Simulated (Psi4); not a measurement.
**Run report: C₂H₆AlF, single-point calculation**

- system: C₂H₆AlF
- method: HF/cc-pVDZ-F12, RHF (Psi4 1.11)

The geometry comes from this level: PBE0-D4/def2-TZVP.

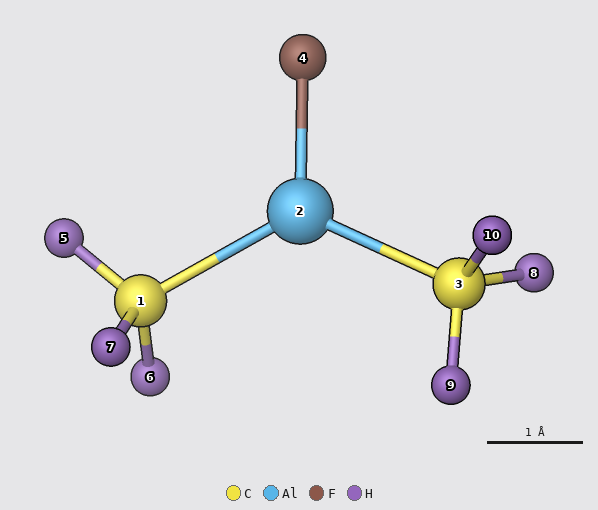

**Figure 1.** The input geometry (ball-and-stick view, seen at a tilt; atoms are numbered from 1 in the order of the input). Sticks mark near contacts. Bond lengths as drawn: Al–C 1.94 Å, Al–F 1.66 Å and C–H 1.09 to 1.10 Å.

## The input (c2h6alf.py)
```python
import psi4

psi4.set_memory(1600000000)
psi4.set_num_threads(1)
psi4.set_output_file('output.dat', False)

m = psi4.geometry("""
C     -0.566700     1.412600    -0.858500
Al    -0.288600    -0.445300    -0.364300
C      0.794700    -1.093100     1.112200
F     -1.047300    -1.600600    -1.281300
H     -1.184400     1.517100    -1.752900
H     -1.054000     1.963400    -0.046800
H      0.387100     1.917300    -1.043800
H      0.189400    -1.676700     1.813200
H      1.269800    -0.283800     1.672000
H      1.583200    -1.762300     0.753400
symmetry c1
""")

options = {'basis': 'cc-pVDZ-F12', 'puream': True, 'scf_type': 'df'}
psi4.set_options(options)

E, wfn = psi4.energy("hf", return_wfn=True)
print('E =', round(E, 9))
for k, v in sorted(psi4.core.scalar_variables().items()):
    print(f'{k:45s} {v:18.10f}')
```

Launched with:
```bash
python c2h6alf.py
```

## Log
```
Psi4 1.11 release

   => Loading Basis Set <=

    Name: CC-PVDZ-F12
    Role: ORBITAL
    Keyword: BASIS

         ---------------------------------------------------------
                                   SCF
                              RHF Reference
                        1 Threads,   1525 MiB Core
         ---------------------------------------------------------

  ==> Geometry <==

    Molecular point group: c1
    Full point group: C1

    Geometry (in Angstrom), charge = 0, multiplicity = 1:

       Center              X                  Y                   Z               Mass
    ------------   -----------------  -----------------  -----------------  -----------------
         C           -0.254343692027     1.897975836960    -0.467564489958    12.000000000000
         AL           0.023756307973     0.040075836960     0.026635510042    26.981538530000
         C            1.107056307973    -0.607724163040     1.503135510042    12.000000000000
         F           -0.734943692027    -1.115224163040    -0.890364489958    18.998403162730
         H           -0.872043692027     2.002475836960    -1.361964489958     1.007825032230
         H           -0.741643692027     2.448775836960     0.344135510042     1.007825032230
         H            0.699456307973     2.402675836960    -0.652864489958     1.007825032230
         H            0.501756307973    -1.191324163040     2.204135510042     1.007825032230
         H            1.582156307973     0.201575836960     2.062935510042     1.007825032230
         H            1.895556307973    -1.276924163040     1.144335510042     1.007825032230

  Running in c1 symmetry.

  Rotational constants: A =      0.20338  B =      0.16483  C =      0.09420 [cm^-1]
  Rotational constants: A =   6097.28207  B =   4941.51928  C =   2823.91756 [MHz]
  Nuclear repulsion =  153.324374710563518

  Charge       = 0
  Multiplicity = 1
  Electrons    = 40
  Nalpha       = 20
  Nbeta        = 20

  ==> Algorithm <==

  SCF Algorithm Type is DF.
  DIIS enabled.
  MOM disabled.
  Fractional occupation disabled.
  Guess Type is SAD.
  Energy threshold   = 1.00e-06
  Density threshold  = 1.00e-06
  Integral threshold = 1.00e-12

  ==> Primary Basis <==

  Basis Set: CC-PVDZ-F12
    Blend: CC-PVDZ-F12
    Number of shells: 81
    Number of basis functions: 183
    Number of Cartesian functions: 192
    Spherical Harmonics?: true
    Max angular momentum: 2

   => Loading Basis Set <=

    Name: (CC-PVDZ-F12 AUX)
    Role: JKFIT
    Keyword: DF_BASIS_SCF

  ==> Integral Setup <==

  DFHelper Memory: AOs need 0.120 GiB; user supplied 1.118 GiB.
  SCF_SUBTYPE=INCORE selected. In-core MEM_DF algorithm will be used.
  Using in-core AOs.

  ==> MemDFJK: Density-Fitted J/K Matrices <==

    J tasked:                   Yes
    K tasked:                   Yes
    wK tasked:                   No
    Memory [MiB]:              1144
    Algorithm:                 Core
    Schwarz Cutoff:           1E-12
    Mask sparsity (%):       3.9237
    Fitting Condition:        1E-10

   => Auxiliary Basis Set <=

  Basis Set: (CC-PVDZ-F12 AUX)
    Blend: DEF2-UNIVERSAL-JKFIT
    Number of shells: 149
    Number of basis functions: 463
    Number of Cartesian functions: 546
    Spherical Harmonics?: true
    Max angular momentum: 4

  Minimum eigenvalue in the overlap matrix is 4.1744833768E-04.
  Reciprocal condition number of the overlap matrix is 4.5070048231E-05.
    Using symmetric orthogonalization.

  ==> Pre-Iterations <==

  SCF Guess: Superposition of Atomic Densities via on-the-fly atomic UHF (no occupation information).

   -------------------------
    Irrep   Nso     Nmo
   -------------------------
     A        183     183
   -------------------------
    Total     183     183
   -------------------------

  ==> Iterations <==

                           Total Energy        Delta E     RMS |[F,P]|

   @DF-RHF iter SAD:  -419.40516767114474   -4.19405e+02   0.00000e+00
   @DF-RHF iter   1:  -420.54661426962139   -1.14145e+00   3.67496e-03 DIIS/ADIIS
   @DF-RHF iter   2:  -420.71154742131449   -1.64933e-01   1.98175e-03 DIIS/ADIIS
   @DF-RHF iter   3:  -420.75778441319693   -4.62370e-02   2.64800e-04 DIIS/ADIIS
   @DF-RHF iter   4:  -420.75943499711565   -1.65058e-03   1.12292e-04 DIIS/ADIIS
   @DF-RHF iter   5:  -420.75975974483526   -3.24748e-04   2.12784e-05 DIIS
   @DF-RHF iter   6:  -420.75977376621910   -1.40214e-05   3.10910e-06 DIIS
   @DF-RHF iter   7:  -420.75977419779059   -4.31571e-07   7.35752e-07 DIIS
  Energy and wave function converged.

  ==> Post-Iterations <==

    Orbital Energies [Eh]
    ---------------------

    Doubly Occupied:

       1A    -58.461459     2A    -26.236597     3A    -11.196940
       4A    -11.196612     5A     -4.878126     6A     -3.194409
       7A     -3.192116     8A     -3.190202     9A     -1.522937
      10A     -0.930109    11A     -0.919904    12A     -0.661402
      13A     -0.610761    14A     -0.606145    15A     -0.551997
      16A     -0.546483    17A     -0.541185    18A     -0.539611
      19A     -0.481714    20A     -0.405398

    Virtual:

      21A      0.026308    22A      0.029922    23A      0.034669
      24A      0.039511    25A      0.093871    26A      0.096422
      27A      0.098875    28A      0.104259    29A      0.113596
      30A      0.119650    31A      0.130027    32A      0.133947
      33A      0.149663    34A      0.156437    35A      0.203624
      36A      0.215747    37A      0.239278    38A      0.255785
      39A      0.261860    40A      0.275397    41A      0.287700
      42A      0.294374    43A      0.322340    44A      0.339169
      45A      0.348027    46A      0.356770    47A      0.386618
      48A      0.392916    49A      0.410517    50A      0.430818
      51A      0.433461    52A      0.466867    53A      0.491171
      54A      0.504992    55A      0.508952    56A      0.524963
      57A      0.539946    58A      0.562047    59A      0.606264
      60A      0.619412    61A      0.632168    62A      0.637776
      63A      0.655722    64A      0.716632    65A      0.742664
      66A      0.748799    67A      0.756334    68A      0.762132
      69A      0.788577    70A      0.865414    71A      0.872534
      72A      0.877997    73A      0.900291    74A      0.958763
      75A      0.965612    76A      0.992202    77A      1.012372
      78A      1.046214    79A      1.072645    80A      1.080203
      81A      1.103002    82A      1.116353    83A      1.122648
      84A      1.168654    85A      1.171280    86A      1.185774
      87A      1.191625    88A      1.199193    89A      1.223440
      90A      1.236508    91A      1.251931    92A      1.277352
      93A      1.303940    94A      1.309593    95A      1.343669
      96A      1.350063    97A      1.375859    98A      1.404104
      99A      1.420868   100A      1.425602   101A      1.434409
     102A      1.449689   103A      1.456683   104A      1.483022
     105A      1.515932   106A      1.572057   107A      1.665919
     108A      1.687112   109A      1.755811   110A      1.825354
     111A      1.910999   112A      2.063439   113A      2.108756
     114A      2.524445   115A      2.577927   116A      2.630300
     117A      2.644037   118A      2.654996   119A      2.817770
     120A      2.858784   121A      2.890089   122A      2.923599
     123A      2.929674   124A      2.947709   125A      2.977616
     126A      3.011251   127A      3.016142   128A      3.037511
     129A      3.074750   130A      3.122682   131A      3.165369
     132A      3.186775   133A      3.195737   134A      3.206232
     135A      3.213378   136A      3.217146   137A      3.261115
     138A      3.280035   139A      3.340537   140A      3.353995
     141A      3.373431   142A      3.406373   143A      3.554761
     144A      3.604949   145A      3.634477   146A      3.666978
     147A      3.674186   148A      3.687361   149A      3.694008
     150A      3.966040   151A      3.973489   152A      4.429736
     153A      4.451084   154A      4.464657   155A      4.489499
     156A      4.541398   157A      4.570810   158A      4.604720
     159A      4.775079   160A      4.808624   161A      4.979434
     162A      5.076495   163A      5.228480   164A      5.861655
     165A      5.914485   166A      5.950780   167A      6.079367
     168A      6.289550   169A      7.748486   170A      7.780811
     171A      9.773548   172A      9.802490   173A      9.861588
     174A      9.863944   175A      9.885774   176A      9.897766
     177A     12.362439   178A     17.745097   179A     17.847225
     180A     17.858409   181A     21.114745   182A     21.181555
     183A     21.264668

    Final Occupation by Irrep:
              A
    DOCC [    20 ]
    NA   [    20 ]
    NB   [    20 ]

  @DF-RHF Final Energy:  -420.75977419779059

   => Energetics <=

    Nuclear Repulsion Energy =            153.3243747105635180
    One-Electron Energy =                -888.4400487101369208
    Two-Electron Energy =                 314.3558998017827548
    Total Energy =                       -420.7597741977905912

Computation Completed

Properties will be evaluated at   0.000000,   0.000000,   0.000000 [a0]

Properties computed using the SCF density matrix

 Multipole Moments:

 ------------------------------------------------------------------------------------
     Multipole            Electronic (a.u.)      Nuclear  (a.u.)        Total (a.u.)
 ------------------------------------------------------------------------------------

 L = 1.  Multiply by 2.5417464519 to convert [e a0] to [Debye]
 Dipole X            :         -3.1877048            3.5448471            0.3571424
 Dipole Y            :         -4.7715441            5.3152959            0.5437519
 Dipole Z            :         -3.8919893            4.3220312            0.4300418
 Magnitude           :                                                    0.7798415

 ------------------------------------------------------------------------------------

	total time  =          4 seconds =       0.07 minutes
```

## Standard output
```
E = -420.759774198
CURRENT ENERGY                                   -420.7597741978
CURRENT REFERENCE ENERGY                         -420.7597741978
DD SOLVATION ENERGY                                 0.0000000000
HF KINETIC ENERGY                                 420.6489732706
HF POTENTIAL ENERGY                              -841.4087474684
HF TOTAL ENERGY                                  -420.7597741978
HF VIRIAL RATIO                                     2.0002634047
NUCLEAR REPULSION ENERGY                          153.3243747106
ONE-ELECTRON ENERGY                              -888.4400487101
PCM POLARIZATION ENERGY                             0.0000000000
PE ENERGY                                           0.0000000000
SCF ITERATION ENERGY                             -420.7597741978
SCF ITERATIONS                                      7.0000000000
SCF TOTAL ENERGY                                 -420.7597741978
TWO-ELECTRON ENERGY                               314.3558998018
```

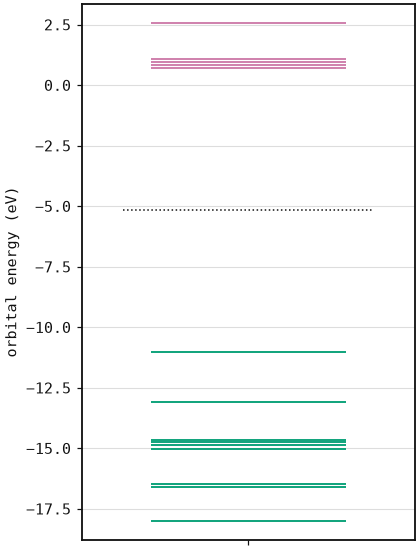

**Figure 2.** Orbital energies near the frontier; the dotted line parts filled from empty levels, and levels within 0.02 eV of each other stand side by side. Highest filled −11.03 eV, lowest empty 0.72 eV, 11.75 eV apart.

## Key numbers

- outcome: converged
- total energy: −420.759774 hartree
- basis functions: 183
- HOMO: −11.03 eV
- LUMO: 0.72 eV
- dipole moment: 1.98 D
- hardware: 1 thread of Intel Xeon @ 2.50GHz (Skylake/Cascade Lake), 12 GiB of memory available, shared host
- wall time: 4.8 s
- peak memory: 0.39 GiB
